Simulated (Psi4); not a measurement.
## CH$_{2}$N: excited-state calculation

System: CH$_{2}$N, multiplicity 2, SMILES C=[N].
Method: TDDFT (BLYP)/STO-3G, UKS (Psi4 1.11).

The geometry was optimised with BLYP/STO-3G.

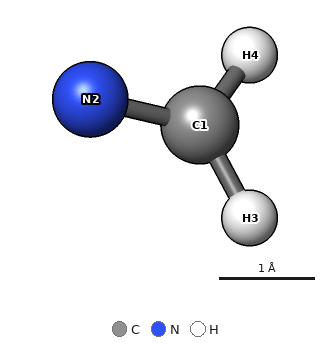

**Figure 1.** The structure (ball-and-stick view, seen at a tilt; atoms are numbered from 1 in the order of the input). Bond lengths as drawn: C–H 1.12 Å and C–N 1.32 Å.

Input file (input.dat):
```python
memory 1600 MB

molecule mol {
  0 2
  C
  N 1 1.317287
  H 1 1.118977 2 122.29492
  H 1 1.118979 3 115.41021 2 -179.97637
  symmetry c1
}

set {
  basis     STO-3G
  reference uks
  save_jk   true
}

from psi4.driver.procrouting.response.scf_response import tdscf_excitations
e, wfn = energy("blyp", return_wfn=True)
states = tdscf_excitations(wfn, states=4, tda=False)
print_variables()
```

Run on 1 thread of AMD EPYC (Zen 3), 12 GiB of memory available, shared host.

Launched with:
```bash
psi4 -i input.dat -o output.dat -n 1
```

Output:
```
Psi4 1.11 release

   => Loading Basis Set <=

    Name: STO-3G
    Role: ORBITAL
    Keyword: BASIS

         ---------------------------------------------------------
                                   SCF
                              UKS Reference
                        1 Threads,   1525 MiB Core
         ---------------------------------------------------------

  ==> Geometry <==

    Molecular point group: c1
    Full point group: C1

    Geometry (in Angstrom), charge = 0, multiplicity = 2:

       Center              X                  Y                   Z               Mass
    ------------   -----------------  -----------------  -----------------  -----------------
         C           -0.000014993811     0.000000077925    -0.615339320207    12.000000000000
         N           -0.000014993811     0.000000077925     0.701947679793    14.003074004430
         H           -0.000014993811     0.945881638486    -1.213183446982     1.007825032230
         H            0.000401851802    -0.945883649047    -1.213183617437     1.007825032230

  Running in c1 symmetry.

  Rotational constants: A =      9.34774  B =      1.16985  C =      1.03973 [cm^-1]
  Rotational constants: A = 280238.31507  B =  35071.13027  C =  31170.25093 [MHz]
  Nuclear repulsion =   26.295213152927257

  Charge       = 0
  Multiplicity = 2
  Electrons    = 15
  Nalpha       = 8
  Nbeta        = 7

  ==> Algorithm <==

  SCF Algorithm Type is DF.
  DIIS enabled.
  MOM disabled.
  Fractional occupation disabled.
  Guess Type is SAD.
  Energy threshold   = 1.00e-06
  Density threshold  = 1.00e-06
  Integral threshold = 1.00e-12

  ==> Primary Basis <==

  Basis Set: STO-3G
    Blend: STO-3G
    Number of shells: 8
    Number of basis functions: 12
    Number of Cartesian functions: 12
    Spherical Harmonics?: true
    Max angular momentum: 1

  ==> DFT Potential <==

   => LibXC <=

    Version 7.1.2

   => Composite Functional: BLYP <=

    BLYP GGA Exchange-Correlation Functional

    Deriv               =              1
    GGA                 =           TRUE
    Meta                =          FALSE

    Exchange Hybrid     =          FALSE
    MP2 Hybrid          =          FALSE

   => Exchange Functionals <=

    1.0000     XC_GGA_X_B88

   => Correlation Functionals <=

    1.0000     XC_GGA_C_LYP

   => LibXC Density Thresholds  <==

    XC_GGA_C_LYP:  1.00E-14
    XC_GGA_X_B88:  1.00E-15

   => Molecular Quadrature <=

    Radial Scheme          =       TREUTLER
    Pruning Scheme         =           NONE
    Nuclear Scheme         =       TREUTLER

    Blocking Scheme        =         OCTREE
    BS radius alpha        =              1
    Pruning alpha          =              1
    Radial Points          =             75
    Spherical Points       =            302
    Total Points           =          86279
    Total Blocks           =            697
    Max Points             =            255
    Max Functions          =             12
    Weights Tolerance      =       1.00E-15

   => Loading Basis Set <=

    Name: (STO-3G AUX)
    Role: JKFIT
    Keyword: DF_BASIS_SCF

  ==> Integral Setup <==

  DFHelper Memory: AOs need 0.000 GiB; user supplied 1.089 GiB.
  SCF_SUBTYPE=INCORE selected. In-core MEM_DF algorithm will be used.
  Using in-core AOs.

  ==> MemDFJK: Density-Fitted J/K Matrices <==

    J tasked:                   Yes
    K tasked:                    No
    wK tasked:                   No
    Memory [MiB]:              1115
    Algorithm:                 Core
    Schwarz Cutoff:           1E-12
    Mask sparsity (%):       0.0000
    Fitting Condition:        1E-10

   => Auxiliary Basis Set <=

  Basis Set: (STO-3G AUX)
    Blend: DEF2-UNIVERSAL-JKFIT
    Number of shells: 62
    Number of basis functions: 188
    Number of Cartesian functions: 222
    Spherical Harmonics?: true
    Max angular momentum: 4

  Cached 100.0% of DFT collocation blocks in 0.028 [GiB].

  Minimum eigenvalue in the overlap matrix is 2.3809508264E-01.
  Reciprocal condition number of the overlap matrix is 1.1655241093E-01.
    Using symmetric orthogonalization.

  ==> Pre-Iterations <==

  SCF Guess: Superposition of Atomic Densities via on-the-fly atomic UHF (no occupation information).

   -------------------------
    Irrep   Nso     Nmo
   -------------------------
     A         12      12
   -------------------------
    Total      12      12
   -------------------------

  ==> Iterations <==

                           Total Energy        Delta E     RMS |[F,P]|

   @DF-UKS iter SAD:   -91.83823948918911   -9.18382e+01   0.00000e+00
   @DF-UKS iter   1:   -92.68868816236785   -8.50449e-01   2.07482e-02 ADIIS/DIIS
   @DF-UKS iter   2:   -92.44660613096548    2.42082e-01   5.29302e-02 ADIIS/DIIS
   @DF-UKS iter   3:   -92.72321843391877   -2.76612e-01   8.70022e-03 ADIIS/DIIS
   @DF-UKS iter   4:   -92.73024306743905   -7.02463e-03   3.58357e-04 ADIIS/DIIS
   @DF-UKS iter   5:   -92.73030105136604   -5.79839e-05   2.36297e-04 ADIIS/DIIS
   @DF-UKS iter   6:   -92.73032133927985   -2.02879e-05   1.45653e-04 ADIIS/DIIS
   @DF-UKS iter   7:   -92.73032599229028   -4.65301e-06   1.06682e-05 DIIS
   @DF-UKS iter   8:   -92.73032601126801   -1.89777e-08   6.84597e-07 DIIS
  Energy and wave function converged.

  ==> Post-Iterations <==

   Electrons on quadrature grid:
      Nalpha   =    7.9999998837 ; deviation = -1.163e-07
      Nbeta    =    7.0000002411 ; deviation = 2.411e-07
      Ntotal   =   15.0000001248 ; deviation = 1.248e-07

   @Spin Contamination Metric:   1.190016916E-02
   @S^2 Expected:                7.500000000E-01
   @S^2 Observed:                7.619001692E-01
   @S   Expected:                5.000000000E-01
   @S   Observed:                5.000000000E-01

    Orbital Energies [Eh]
    ---------------------

    Alpha Occupied:

       1A    -13.832484     2A     -9.779541     3A     -0.757346
       4A     -0.494881     5A     -0.376606     6A     -0.237418
       7A     -0.221033     8A     -0.137209

    Alpha Virtual:

       9A      0.035226    10A      0.317718    11A      0.404852
      12A      0.509742

    Beta Occupied:

       1A    -13.820035     2A     -9.781952     3A     -0.727053
       4A     -0.481497     5A     -0.362621     6A     -0.211418
       7A     -0.210703

    Beta Virtual:

       8A     -0.032520     9A      0.046797    10A      0.328557
      11A      0.419717    12A      0.527272

    Final Occupation by Irrep:
              A
    DOCC [     7 ]
    SOCC [     1 ]
    NA   [     8 ]
    NB   [     7 ]

  @DF-UKS Final Energy:   -92.73032601126801

   => Energetics <=

    Nuclear Repulsion Energy =             26.2952131529272570
    One-Electron Energy =                -177.3148120899423361
    Two-Electron Energy =                  71.2263569820288467
    DFT Exchange-Correlation Energy =     -12.9370840562817815
    Empirical Dispersion Energy =           0.0000000000000000
    VV10 Nonlocal Energy =                  0.0000000000000000
    Total Energy =                        -92.7303260112680050

  UHF NO Occupations:
  HONO-2 :    6  A 1.9996609
  HONO-1 :    7  A 1.9948267
  HONO-0 :    8  A 1.0000000
  LUNO+0 :    9  A 0.0051733
  LUNO+1 :   10  A 0.0003391
  LUNO+2 :   11  A 0.0003037
  LUNO+3 :   12  A 0.0001476

Computation Completed

Properties will be evaluated at   0.000000,   0.000000,   0.000000 [a0]

Properties computed using the SCF density matrix

 Multipole Moments:

 ------------------------------------------------------------------------------------
     Multipole            Electronic (a.u.)      Nuclear  (a.u.)        Total (a.u.)
 ------------------------------------------------------------------------------------

 L = 1.  Multiply by 2.5417464519 to convert [e a0] to [Debye]
 Dipole X            :         -0.0002564            0.0003627            0.0001063
 Dipole Y            :          0.0000019           -0.0000019           -0.0000000
 Dipole Z            :          1.5926850           -2.2766839           -0.6839988
 Magnitude           :                                                    0.6839989

 ------------------------------------------------------------------------------------

	total time  =          1 seconds =       0.02 minutes

******************************************************************************************
**********                               WARNING                                **********
**********       The names of excited state variables changed between 1.5       **********
**********     and 1.6. For a quick solution, remove the symmetry specifier     **********
**********   from the variable name. For full details, see 'Notes on Psivars'   **********
**********                        in the documentation.                         **********
******************************************************************************************

         ---------------------------------------------------------
                         TDSCF excitation energies
         ---------------------------------------------------------

  ==> Options <==

     Residual threshold  : 1.0000e-04
     Initial guess       : denominators
     Reference           : UHF
     Solver type         : RPA (Hamiltonian)

  ==> Requested Excitations <==

      4 singlet states with A symmetry

  ==> Seeking the lowest 4 singlet states with A symmetry

                        Generalized Hamiltonian Solver

  ==> Options <==

    Max number of iterations        = 60
    Eigenvector tolerance           = 1.0000e-04
    Max number of expansion vectors = 800

  => Iterations <=
                              Max[D[value]]     Max[|R|]   # vectors
  HamiltonianSolver iter   1:   1.85507e-01  6.45992e-02     16
  HamiltonianSolver iter   2:   2.21691e-03  1.25067e-02     20
  HamiltonianSolver iter   3:   5.60918e-05  2.27366e-03     26
  HamiltonianSolver iter   4:   1.01590e-06  6.31410e-04     30
  HamiltonianSolver iter   5:   5.62107e-08  1.33526e-04     34
  HamiltonianSolver iter   6:   9.91875e-10  3.33469e-05     36      Converged

******************************************************************************************
**********                               WARNING                                **********
**********  Length-gauge rotatory strengths are **NOT** gauge-origin invariant  **********
******************************************************************************************

                                    Excitation Energy         Total Energy        Oscillator Strength             Rotatory Strength
     #   Sym: GS->ES (Trans)        au              eV              au          au (length)    au (velocity)    au (length)    au (velocity)
    ---- -------------------- --------------- --------------- --------------- --------------- --------------- --------------- ---------------
     1        A->A (1 A)       0.15377         4.18441        -92.57655        0.0000          0.0000         -0.0000          0.0000
     2        A->A (1 A)       0.18130         4.93356        -92.54902        0.0000          0.0000         -0.0000         -0.0000
     3        A->A (1 A)       0.18318         4.98465        -92.54714        0.0035          0.0474         -0.0000          0.0000
     4        A->A (1 A)       0.18357         4.99530        -92.54675        0.0000          0.0000          0.0000         -0.0000

Contributing excitations and de-excitations
Only contributions with abs(coeff) > 1.00e-01 will be printed:

Excited State    1 (1 A):   0.15377 au   296.30 nm f = 0.0000
Alpha orbitals:
  Sums of squares: Xssq =  5.008023e-01; Yssq =  1.734109e-03; Xssq - Yssq =  4.990682e-01
      8a (a) ->   9a (a)    0.707381 (50.039%)
Beta orbitals:
  Sums of squares: Xssq =  5.037488e-01; Yssq =  2.816966e-03; Xssq - Yssq =  5.009318e-01
      7a (b) ->   8a (b)   -0.709450 (50.332%)

Excited State    2 (1 A):   0.18130 au   251.31 nm f = 0.0000
Alpha orbitals:
  Sums of squares: Xssq =  5.181818e-01; Yssq =  1.576945e-02; Xssq - Yssq =  5.024124e-01
      7a (a) ->   9a (a)    0.718888 (51.680%)
      7a (a) <-   9a (a)    0.123145 ( 1.516%)
Beta orbitals:
  Sums of squares: Xssq =  5.136226e-01; Yssq =  1.603495e-02; Xssq - Yssq =  4.975876e-01
      7a (b) ->   9a (b)   -0.715654 (51.216%)
      7a (b) <-   9a (b)   -0.124268 ( 1.544%)

Excited State    3 (1 A):   0.18318 au   248.73 nm f = 0.0035
Alpha orbitals:
  Sums of squares: Xssq =  1.303268e-03; Yssq =  4.085458e-04; Xssq - Yssq =  8.947223e-04
Beta orbitals:
  Sums of squares: Xssq =  9.998855e-01; Yssq =  7.801959e-04; Xssq - Yssq =  9.991053e-01
      6a (b) ->   8a (b)    0.998586 (99.717%)

Excited State    4 (1 A):   0.18357 au   248.20 nm f = 0.0000
Alpha orbitals:
  Sums of squares: Xssq =  5.017282e-01; Yssq =  5.163719e-04; Xssq - Yssq =  5.012119e-01
      8a (a) ->   9a (a)    0.708209 (50.156%)
Beta orbitals:
  Sums of squares: Xssq =  4.989069e-01; Yssq =  1.187813e-04; Xssq - Yssq =  4.987881e-01
      7a (b) ->   8a (b)    0.705971 (49.839%)

******************************************************************************************
**********                               WARNING                                **********
**********       The names of excited state variables changed between 1.5       **********
**********     and 1.6. For a quick solution, remove the symmetry specifier     **********
**********   from the variable name. For full details, see 'Notes on Psivars'   **********
**********                        in the documentation.                         **********
******************************************************************************************

  Variable Map:
  ----------------------------------------------------------------------------
  "CURRENT ENERGY"              =>     -92.730326011268
  "CURRENT REFERENCE ENERGY"    =>     -92.730326011268
  "DD SOLVATION ENERGY"         =>       0.000000000000
  "DFT FUNCTIONAL TOTAL ENERGY" =>     -92.730326011268
  "DFT TOTAL ENERGY"            =>     -92.730326011268
  "DFT VV10 ENERGY"             =>       0.000000000000
  "DFT XC ENERGY"               =>     -12.937084056282
  "GRID ELECTRONS ALPHA"        =>       7.999999883661
  "GRID ELECTRONS BETA"         =>       7.000000241105
  "GRID ELECTRONS TOTAL"        =>      15.000000124766
  "NUCLEAR REPULSION ENERGY"    =>      26.295213152927
  "ONE-ELECTRON ENERGY"         =>    -177.314812089942
  "PCM POLARIZATION ENERGY"     =>       0.000000000000
  "PE ENERGY"                   =>       0.000000000000
  "SCF ITERATION ENERGY"        =>     -92.730326011268
  "SCF ITERATIONS"              =>       8.000000000000
  "SCF TOTAL ENERGY"            =>     -92.730326011268
  "TWO-ELECTRON ENERGY"         =>      71.226356982029
  "XC GRID RADIAL POINTS"       =>      75.000000000000
  "XC GRID SPHERICAL POINTS"    =>     302.000000000000
  "XC GRID TOTAL POINTS"        =>   86279.000000000000

  Array Variable Map:
  ----------------------------------------------------------------------------
  "CURRENT DIPOLE"              =>       0.000106291021 ... -0.683998847107 1 by 3
  "SCF DIPOLE"                  =>       0.000106291021 ... -0.683998847107 1 by 3
  "SCF TOTAL ENERGIES"          =>     -91.838239489189 ... -92.730326011268 1 by 9

    Psi4 run time: 0:00:04.93
```

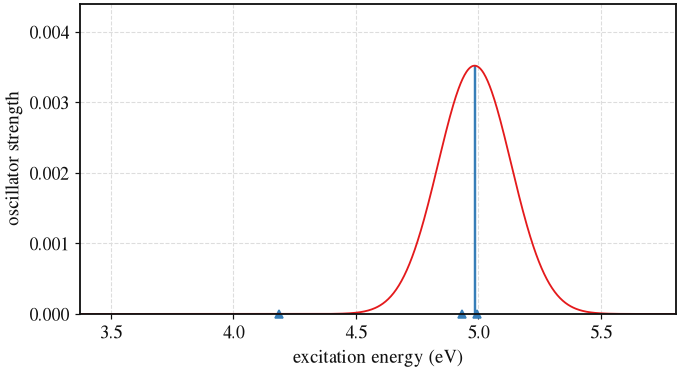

**Figure 2.** Computed excitations as sticks (degenerate states added up, dark ones marked on the axis), with a Gaussian envelope of 0.35 eV full width at half maximum, scaled to the tallest. Of the 4 states the lowest lies at 4.18 eV (f = 0.000); the strongest line is at 4.98 eV, or 249 nm (f = 0.004).

Key numbers:

| quantity | value |
| --- | --- |
| outcome | converged |
| total energy | −92.730326 hartree |
| basis functions | 12 |
| ⟨S²⟩ | 0.762 |
| dipole moment | 1.74 D |
| lowest excitation | 4.18 eV |
| wall time | 6.6 s |
| peak memory | 0.23 GiB |
